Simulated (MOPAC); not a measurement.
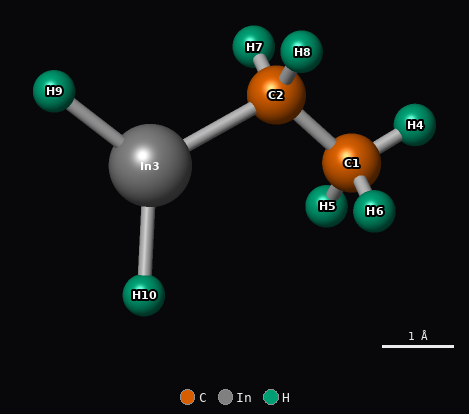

*The structure as given in the input (ball-and-stick view, seen at a tilt; atoms are numbered from 1 in the order of the input). Sticks mark near contacts.*

C2H7In: frequency calculation (part 1 of 3)

- system: C2H7In, SMILES C[CH2][InH2]
- method: PM6, closed shell (MOPAC 23.2.5)

The geometry was optimised with PM6.

## Output
```
MOPAC v23.2.5
PM6 CALCULATION RESULTS

 *  PM6        - The PM6 Hamiltonian to be used
 *  FORCE      - FORCE CALCULATION SPECIFIED
 *  THREADS=1  - MULTI-THREADING NOT USED
 *  AUX        - OUTPUT AUXILIARY INFORMATION
 *  THERMO     - THERMODYNAMIC QUANTITIES TO BE CALCULATED
FORCE THERMO(200,600,200) PM6 AUX(PRECISION=6) T=10M THREADS=1
 C2H7In, PM6
 C[CH2][InH2]
   ATOM   CHEMICAL          X               Y               Z
  NUMBER   SYMBOL      (ANGSTROMS)     (ANGSTROMS)     (ANGSTROMS)

     1       C         -0.95236800  *   0.38380000  *  -0.87039100  *
     2       C         -0.32093200  *  -0.64790800  *   0.03742400  *
     3      In          1.43382500  *   0.08463300  *   1.05285900  *
     4       H         -1.84227600  *  -0.01838600  *  -1.37148100  *
     5       H         -0.26028100  *   0.71328900  *  -1.65377200  *
     6       H         -1.26779400  *   1.27451700  *  -0.31512100  *
     7       H         -0.00692100  *  -1.53670500  *  -0.51710400  *
     8       H         -1.01321700  *  -0.97853100  *   0.81678900  *
     9       H          2.27911000  *  -1.05762200  *   2.21423100  *
    10       H          2.01062200  *   1.79495300  *   0.72330100  *

          CARTESIAN COORDINATES

    NO.       ATOM           X           Y           Z

     1         C         -0.9524      0.3838     -0.8704
     2         C         -0.3209     -0.6479      0.0374
     3        In          1.4338      0.0846      1.0529
     4         H         -1.8423     -0.0184     -1.3715
     5         H         -0.2603      0.7133     -1.6538
     6         H         -1.2678      1.2745     -0.3151
     7         H         -0.0069     -1.5367     -0.5171
     8         H         -1.0132     -0.9785      0.8168
     9         H          2.2791     -1.0576      2.2142
    10         H          2.0106      1.7950      0.7233

           Empirical Formula: C2 H7 In  =    10 atoms

      MOLECULAR POINT GROUP   :   Cs

      RHF CALCULATION, NO. OF DOUBLY OCCUPIED LEVELS = 9

          HEAT OF FORMATION =      58.648746 KCALS/MOLE

          CARTESIAN COORDINATE DERIVATIVES

   NUMBER  ATOM         X            Y            Z

     1       C     -0.002257     0.002440     0.000040
     2       C      0.023290    -0.022621    -0.013343
     3      In     -0.011288     0.028493     0.021225
     4       H      0.007323     0.019069     0.005528
     5       H     -0.011388    -0.009957    -0.007580
     6       H     -0.003226    -0.003358     0.010359
     7       H      0.002804     0.000382     0.008725
     8       H     -0.008742    -0.009374    -0.011569
     9       H      0.005821    -0.012562    -0.002439
    10       H     -0.002337     0.007486    -0.010947

 DIPOLE           X         Y         Z       TOTAL
 POINT-CHG.     0.785     1.588    -0.001     1.771
 HYBRID        -0.452    -0.959     0.001     1.061
 SUM            0.332     0.629     0.000     0.711

          GRADIENT NORM =   0.06525

          MOLECULAR WEIGHT =  145.90

          ROTATIONAL CONSTANTS IN CM(-1)

          A =    0.76994831   B =    0.09751870   C =    0.08943900

           PRINCIPAL MOMENTS OF INERTIA IN UNITS OF 10**(-40)*GRAM-CM**2

          A =       36.3567   B =      287.0501   C =      312.9815

          ORIENTATION OF MOLECULE IN FORCE CALCULATION

    NO.       ATOM         X         Y         Z

     1          C      -2.0333   -1.5929    0.0000
     2          C      -0.5209   -1.5929    0.0000
     3         In       0.3216    0.3913    0.0000
     4          H      -2.4312   -2.6159    0.0008
     5          H      -2.4393   -1.0877   -0.8838
     6          H      -2.4393   -1.0865    0.8831
     7          H      -0.1163   -2.0989   -0.8811
     8          H      -0.1166   -2.1000    0.8806
     9          H       2.1508    0.5348    0.0350
    10          H      -0.8022    1.8413   -0.0363

    FIRST DERIVATIVES WILL BE USED IN THE CALCULATION OF SECOND DERIVATIVES

          ESTIMATED TIME TO COMPLETE CALCULATION =        0.23 SECONDS

    FOR POINT-GROUP Cs   THERE ARE   2 UNIQUE SYMMETRY FUNCTIONS.

 STEP:   1 TIME =     0.00 SECS, INTEGRAL =      0.00 TIME LEFT:    599.99
 STEP:   2 TIME =     0.00 SECS, INTEGRAL =      0.01 TIME LEFT:    599.99
 STEP:   3 TIME =     0.00 SECS, INTEGRAL =      0.01 TIME LEFT:    599.98
 STEP:   4 TIME =     0.00 SECS, INTEGRAL =      0.02 TIME LEFT:    599.98
 STEP:   5 TIME =     0.01 SECS, INTEGRAL =      0.02 TIME LEFT:    599.97
 STEP:   6 TIME =     0.00 SECS, INTEGRAL =      0.03 TIME LEFT:    599.97
 STEP:   7 TIME =     0.00 SECS, INTEGRAL =      0.03 TIME LEFT:    599.96
 STEP:   8 TIME =     0.00 SECS, INTEGRAL =      0.04 TIME LEFT:    599.96
 STEP:   9 TIME =     0.00 SECS, INTEGRAL =      0.04 TIME LEFT:    599.96
 STEP:  10 TIME =     0.00 SECS, INTEGRAL =      0.04 TIME LEFT:    599.95
 STEP:  11 TIME =     0.00 SECS, INTEGRAL =      0.05 TIME LEFT:    599.95
 STEP:  12 TIME =     0.00 SECS, INTEGRAL =      0.05 TIME LEFT:    599.95
 STEP:  13 TIME =     0.00 SECS, INTEGRAL =      0.05 TIME LEFT:    599.94
 STEP:  14 TIME =     0.00 SECS, INTEGRAL =      0.06 TIME LEFT:    599.94
 STEP:  15 TIME =     0.00 SECS, INTEGRAL =      0.06 TIME LEFT:    599.93
 STEP:  16                       INTEGRAL =      0.06 TIME LEFT:    599.93
 STEP:  17                       INTEGRAL =      0.06 TIME LEFT:    599.93
 STEP:  18                       INTEGRAL =      0.06 TIME LEFT:    599.93
 STEP:  19 TIME =     0.00 SECS, INTEGRAL =      0.07 TIME LEFT:    599.93
 STEP:  20 TIME =     0.00 SECS, INTEGRAL =      0.07 TIME LEFT:    599.93
 STEP:  21 TIME =     0.00 SECS, INTEGRAL =      0.07 TIME LEFT:    599.92
 STEP:  22                       INTEGRAL =      0.07 TIME LEFT:    599.92
 STEP:  23                       INTEGRAL =      0.07 TIME LEFT:    599.92
 STEP:  24                       INTEGRAL =      0.07 TIME LEFT:    599.92
 STEP:  25 TIME =     0.00 SECS, INTEGRAL =      0.08 TIME LEFT:    599.92
 STEP:  26 TIME =     0.00 SECS, INTEGRAL =      0.08 TIME LEFT:    599.91
 STEP:  27 TIME =     0.00 SECS, INTEGRAL =      0.09 TIME LEFT:    599.91
 STEP:  28 TIME =     0.00 SECS, INTEGRAL =      0.09 TIME LEFT:    599.91
 STEP:  29 TIME =     0.00 SECS, INTEGRAL =      0.09 TIME LEFT:    599.90
 STEP:  30 TIME =     0.00 SECS, INTEGRAL =      0.10 TIME LEFT:    599.90

(To convert to Hartree/Bohr^2, multiply by (10^(-21) x N x a0^2)/(4.184 x 627.51) =  0.0642)

           FORCE MATRIX IN MILLIDYNES/ANGSTROM

                  C  1       C  2      In  3       H  4       H  5       H  6
 ------------------------------------------------------------------------------
     C    1  11.510185
     C    2   3.825491  10.531310
    In    3   0.390913   2.205532   8.273665
     H    4   3.463658   0.632262   0.028370   4.227751
     H    5   3.485303   0.615027   0.027090   0.450858   4.249044
     H    6   3.484941   0.614630   0.026907   0.451605   0.451905   4.249044
     H    7   0.629703   3.538647   0.387854   0.015577   0.015724   0.053944
     H    8   0.630032   3.539060   0.387858   0.015714   0.054146   0.015629
     H    9   0.016264   0.098345   3.889760   0.002849   0.002379   0.002374
     H   10   0.008724   0.105961   3.899367   0.001954   0.002457   0.002473

                  H  7       H  8       H  9       H 10
 ------------------------------------------------------
     H    7   4.253150
     H    8   0.458040   4.253150
     H    9   0.013618   0.013477   3.896512
     H   10   0.018564   0.018519   0.095279   3.902949

          HEAT OF FORMATION =      58.648746 KCALS/MOLE

          ZERO POINT ENERGY      46.654 KCAL/MOL

           NORMAL COORDINATE ANALYSIS (Total motion = 1 Angstrom)

   Root No.       1         2         3         4         5         6         7         8

                 1 A"      2 A"      1 A'      2 A'      3 A"      3 A'      4 A'      4 A"

                  90.5     174.0     224.0     377.9     479.3     590.6     599.8     689.9

           1   -0.0002   -0.0000    0.0506   -0.0374   -0.0000    0.0208    0.0114   -0.0000
           2    0.0002    0.0001    0.0893   -0.0187    0.0000    0.0140    0.0079    0.0000
           3    0.0284    0.0044   -0.0002   -0.0002    0.0059   -0.0000    0.0002    0.0007
           4    0.0002    0.0002    0.0511   -0.0315    0.0000    0.0129    0.0067    0.0003
           5   -0.0002   -0.0002   -0.0257    0.0032   -0.0000    0.1107    0.0597   -0.0003
           6   -0.0344   -0.0305    0.0001   -0.0004   -0.0026   -0.0002   -0.0004   -0.0593
           7   -0.0000   -0.0000   -0.0112    0.0113    0.0001   -0.0032   -0.0045   -0.0000
           8    0.0000    0.0000   -0.0095    0.0011   -0.0000   -0.0114   -0.0124    0.0000
           9    0.0006    0.0027    0.0000    0.0001   -0.0080    0.0000    0.0000    0.0043
          10   -0.0001   -0.0018   -0.0366   -0.0147   -0.0000    0.1313    0.0733   -0.0003
          11    0.0001    0.0016    0.1243   -0.0279    0.0000   -0.0318   -0.0181    0.0002
          12    0.0220    0.2883   -0.0013   -0.0002    0.0016    0.0011    0.0006    0.0382
          13   -0.0362   -0.0187    0.0931   -0.0478   -0.0091   -0.0311   -0.0186   -0.0849
          14    0.0198   -0.2340    0.1241   -0.0275    0.0076   -0.0311   -0.0165    0.0067
          15    0.0557   -0.1197   -0.0004    0.0003    0.0149   -0.0009    0.0003    0.0475
          16    0.0356    0.0203    0.0935   -0.0477    0.0089   -0.0316   -0.0183    0.0843
          17   -0.0191    0.2330    0.1232   -0.0278   -0.0074   -0.0305   -0.0167   -0.0061
          18    0.0564   -0.1219    0.0008   -0.0006    0.0151    0.0001    0.0002    0.0486
          19   -0.0363   -0.0188    0.0283   -0.0375    0.0105    0.0297    0.0175    0.0502
          20    0.0372    0.0126   -0.0414    0.0015   -0.0903    0.1120    0.0631   -0.2366
          21   -0.0734   -0.0462    0.0007   -0.0017    0.0600   -0.0008   -0.0027    0.1192
          22    0.0372    0.0193    0.0287   -0.0374   -0.0113    0.0291    0.0178   -0.0517
          23   -0.0379   -0.0132   -0.0419    0.0012    0.0910    0.1126    0.0629    0.2379
          24   -0.0726   -0.0458   -0.0011    0.0006    0.0589    0.0013    0.0018    0.1160
          25   -0.0019   -0.0001   -0.0222   -0.0170   -0.0022    0.0088   -0.0322    0.0005
          26    0.0017    0.0001    0.1297    0.3539    0.0019   -0.1710    0.3412   -0.0004
          27    0.3081    0.0072   -0.0012   -0.0021    0.3693    0.0014   -0.0023   -0.0765
          28    0.0017   -0.0003   -0.1211   -0.2685   -0.0022   -0.1734    0.2524    0.0006
          29   -0.0015    0.0002   -0.0945   -0.2150    0.0019   -0.1439    0.1867   -0.0004
          30   -0.2878    0.0368    0.0005   -0.0001    0.3567   -0.0012    0.0009   -0.0866

   Root No.       9        10        11        12        13        14        15        16

                 5 A"      5 A'      6 A"      6 A'      7 A'      7 A"      8 A'      9 A'

                 945.8    1002.6    1143.1    1178.7    1191.0    1267.8    1272.8    1289.3

           1   -0.0002    0.0050    0.0003    0.0966    0.0499    0.0002   -0.0038    0.0205
           2    0.0002    0.0498   -0.0002   -0.0254    0.0291   -0.0002   -0.0350    0.0068
           3    0.0295   -0.0002   -0.0551    0.0003    0.0000   -0.0364    0.0001    0.0001
           4    0.0001    0.0071   -0.0003   -0.0888   -0.0776    0.0001    0.0062   -0.0645
           5   -0.0001   -0.0229    0.0003    0.0329   -0.0705   -0.0000   -0.0069    0.0060
           6   -0.0123    0.0000    0.0456   -0.0004   -0.0000   -0.0040    0.0000   -0.0004
           7   -0.0000   -0.0001    0.0000    0.0001    0.0007   -0.0000   -0.0000    0.0005
           8    0.0000    0.0017   -0.0000    0.0008    0.0003    0.0000    0.0001    0.0002
           9    0.0011    0.0000    0.0004    0.0000    0.0000   -0.0000    0.0000    0.0000
          10    0.0005    0.2836   -0.0004    0.0197    0.1295   -0.0024    0.1709    0.0303
          11   -0.0004   -0.0819    0.0004    0.0010   -0.0225    0.0021   -0.0815   -0.0025
          12   -0.0877    0.0021    0.0601   -0.0001    0.0008    0.4084    0.0014    0.0002
          13    0.1880   -0.1300   -0.1684    0.1462   -0.0079    0.1524   -0.0687   -0.0538
          14   -0.0036   -0.0961    0.0093    0.0287   -0.0337    0.2177    0.2691    0.0266
          15   -0.0765   -0.0079    0.0443   -0.0083   -0.0118    0.0397    0.1917    0.0370
          16   -0.1870   -0.1299    0.1678    0.1452   -0.0083   -0.1529   -0.0663   -0.0533
          17    0.0028   -0.0962   -0.0087    0.0294   -0.0334   -0.2173    0.2671    0.0262
          18   -0.0788    0.0075    0.0465    0.0082    0.0117    0.0400   -0.1954   -0.0380
          19   -0.1807   -0.0847   -0.2324   -0.2040    0.0751    0.0061   -0.0294    0.2754
          20   -0.1191   -0.1175   -0.0630   -0.1217    0.2753   -0.0018    0.0168   -0.1128
          21   -0.0306    0.0113   -0.0392    0.0173   -0.1196   -0.0019   -0.0290    0.2119
          22    0.1810   -0.0844    0.2328   -0.2047    0.0735   -0.0060   -0.0297    0.2779
          23    0.1188   -0.1178    0.0627   -0.1213    0.2767    0.0018    0.0171   -0.1150
          24   -0.0297   -0.0115   -0.0370   -0.0171    0.1178   -0.0020    0.0284   -0.2073
          25    0.0001    0.0009    0.0000   -0.0008    0.0006   -0.0000   -0.0000    0.0001
          26   -0.0001   -0.0064   -0.0000    0.0074    0.0040    0.0000   -0.0018    0.0056
          27   -0.0122   -0.0001   -0.0002    0.0008    0.0002   -0.0001    0.0000   -0.0000
          28    0.0001    0.0056    0.0001   -0.0028   -0.0074   -0.0000    0.0000   -0.0041
          29   -0.0001    0.0060    0.0000   -0.0010   -0.0057   -0.0000    0.0003   -0.0035
          30   -0.0142    0.0003   -0.0022   -0.0010   -0.0002   -0.0003    0.0000   -0.0000

   Root No.      17        18        19        20        21        22        23        24

                10 A'     11 A'     12 A'      8 A"     13 A'      9 A"     14 A'     15 A'

                1338.8    2565.8    2579.2    2685.2    2693.3    2709.8    2755.6    2790.0

           1   -0.0636    0.0000    0.0000   -0.0001   -0.0009    0.0002    0.0007   -0.0219
           2    0.0032   -0.0000   -0.0001    0.0001   -0.0459   -0.0002    0.0050    0.0025
           3   -0.0004   -0.0005   -0.0001    0.0210    0.0003   -0.0340    0.0001   -0.0002
           4   -0.0071    0.0001   -0.0001    0.0002   -0.0025    0.0001   -0.0202   -0.0073
           5   -0.0023    0.0002   -0.0000   -0.0002    0.0002   -0.0001    0.0255    0.0038
           6   -0.0001    0.0005   -0.0002   -0.0334   -0.0001   -0.0242   -0.0005    0.0001
           7    0.0001   -0.0022   -0.0068   -0.0000    0.0000    0.0000    0.0001    0.0000
           8    0.0001   -0.0036    0.0034    0.0000    0.0001   -0.0000    0.0003    0.0000
           9    0.0000    0.0000   -0.0000   -0.0001    0.0000   -0.0000    0.0000   -0.0000
          10    0.2515   -0.0000   -0.0001   -0.0001    0.1794    0.0001   -0.0355    0.0900
          11   -0.1116    0.0002   -0.0002    0.0001    0.4204   -0.0002   -0.0899    0.2449
          12    0.0021   -0.0002   -0.0002    0.0122   -0.0011   -0.0179    0.0003   -0.0007
          13    0.2513    0.0006    0.0001   -0.0737   -0.0833    0.1112   -0.0120    0.1055
          14    0.0490   -0.0005    0.0004    0.0903    0.0748   -0.1328    0.0202   -0.1358
          15   -0.1070   -0.0009   -0.0000   -0.1468   -0.1757    0.2165   -0.0314    0.2408
          16    0.2501   -0.0006    0.0003    0.0755   -0.0852   -0.1138   -0.0119    0.1082
          17    0.0501    0.0005    0.0001   -0.0918    0.0765    0.1351    0.0200   -0.1381
          18    0.1096   -0.0011    0.0001   -0.1449    0.1744    0.2137    0.0318   -0.2384
          19    0.0405    0.0005   -0.0007   -0.1117    0.0131   -0.0755    0.1450    0.0222
          20   -0.0029   -0.0003    0.0005    0.1360   -0.0170    0.0897   -0.1724   -0.0255
          21    0.0271    0.0013    0.0003    0.2166   -0.0319    0.1425   -0.3215   -0.0470
          22    0.0409   -0.0007   -0.0005    0.1091    0.0130    0.0738    0.1415    0.0214
          23   -0.0032    0.0006    0.0002   -0.1337   -0.0169   -0.0882   -0.1694   -0.0248
          24   -0.0267    0.0008   -0.0009    0.2194    0.0318    0.1444    0.3239    0.0481
          25    0.0000    0.5307    0.4550    0.0000    0.0001    0.0000    0.0009    0.0001
          26    0.0005    0.0415    0.0365    0.0000   -0.0001   -0.0000   -0.0005    0.0002
          27   -0.0000    0.0041    0.0025   -0.0001   -0.0002   -0.0003   -0.0005    0.0002
          28   -0.0001   -0.2802    0.3256   -0.0000   -0.0000   -0.0000   -0.0006    0.0002
          29    0.0002    0.3609   -0.4214    0.0000   -0.0002    0.0000   -0.0009   -0.0002
          30    0.0001   -0.0052    0.0046    0.0001    0.0003   -0.0000    0.0007   -0.0004

           MASS-WEIGHTED COORDINATE ANALYSIS (NORMAL COORDINATES)

   Root No.       1         2         3         4         5         6         7         8

                 1 A"      2 A"      1 A'      2 A'      3 A"      3 A'      4 A'      4 A"

                  90.5     174.0     224.0     377.9     479.3     590.6     599.8     689.9

           1   -0.0012   -0.0002    0.3193   -0.2353   -0.0003    0.1308    0.0720   -0.0002
           2    0.0012    0.0007    0.5627   -0.1174    0.0003    0.0879    0.0498    0.0002
           3    0.2057    0.0309   -0.0012   -0.0015    0.0372   -0.0003    0.0012    0.0051
           4    0.0016    0.0013    0.3219   -0.1979    0.0001    0.0812    0.0425    0.0025
           5   -0.0014   -0.0012   -0.1624    0.0200   -0.0001    0.6969    0.3787   -0.0023
           6   -0.2489   -0.2142    0.0007   -0.0028   -0.0162   -0.0010   -0.0023   -0.4333
           7   -0.0001   -0.0004   -0.2183    0.2204    0.0010   -0.0622   -0.0872   -0.0005
           8    0.0000    0.0001   -0.1848    0.0215   -0.0009   -0.2224   -0.2423    0.0004
           9    0.0123    0.0595    0.0005    0.0020   -0.1577    0.0003    0.0006    0.0976
          10   -0.0003   -0.0037   -0.0669   -0.0268   -0.0000    0.2395    0.1347   -0.0006
          11    0.0003    0.0033    0.2270   -0.0508    0.0000   -0.0580   -0.0332    0.0005
          12    0.0461    0.5873   -0.0024   -0.0004    0.0029    0.0020    0.0012    0.0809
          13   -0.0759   -0.0382    0.1701   -0.0871   -0.0167   -0.0568   -0.0342   -0.1795
          14    0.0414   -0.4768    0.2266   -0.0501    0.0139   -0.0566   -0.0303    0.0142
          15    0.1167   -0.2439   -0.0008    0.0005    0.0274   -0.0016    0.0006    0.1005
          16    0.0745    0.0413    0.1707   -0.0869    0.0164   -0.0577   -0.0337    0.1783
          17   -0.0401    0.4746    0.2251   -0.0507   -0.0136   -0.0556   -0.0307   -0.0129
          18    0.1181   -0.2484    0.0015   -0.0010    0.0277    0.0001    0.0004    0.1029
          19   -0.0761   -0.0382    0.0517   -0.0683    0.0194    0.0541    0.0321    0.1063
          20    0.0778    0.0258   -0.0756    0.0027   -0.1661    0.2042    0.1159   -0.5008
          21   -0.1538   -0.0941    0.0013   -0.0032    0.1104   -0.0015   -0.0050    0.2522
          22    0.0780    0.0393    0.0524   -0.0681   -0.0207    0.0531    0.0326   -0.1095
          23   -0.0795   -0.0268   -0.0766    0.0022    0.1672    0.2054    0.1155    0.5033
          24   -0.1520   -0.0933   -0.0019    0.0010    0.1084    0.0024    0.0034    0.2455
          25   -0.0039   -0.0001   -0.0406   -0.0309   -0.0041    0.0160   -0.0591    0.0010
          26    0.0035    0.0002    0.2368    0.6447    0.0036   -0.3118    0.6266   -0.0008
          27    0.6454    0.0148   -0.0022   -0.0038    0.6788    0.0026   -0.0042   -0.1619
          28    0.0036   -0.0005   -0.2212   -0.4892   -0.0040   -0.3163    0.4634    0.0012
          29   -0.0032    0.0003   -0.1726   -0.3917    0.0034   -0.2624    0.3428   -0.0009
          30   -0.6030    0.0750    0.0010   -0.0002    0.6556   -0.0021    0.0017   -0.1832

   Root No.       9        10        11        12        13        14        15        16

                 5 A"      5 A'      6 A"      6 A'      7 A'      7 A"      8 A'      9 A'

                 945.8    1002.6    1143.1    1178.7    1191.0    1267.8    1272.8    1289.3
```

The MOPAC run behind this (10 atoms in its input) needed 0.14 s of wall time on one thread of Arm Neoverse N1. The command was `mopac input.mop`. The host was shared, so the time is rough.
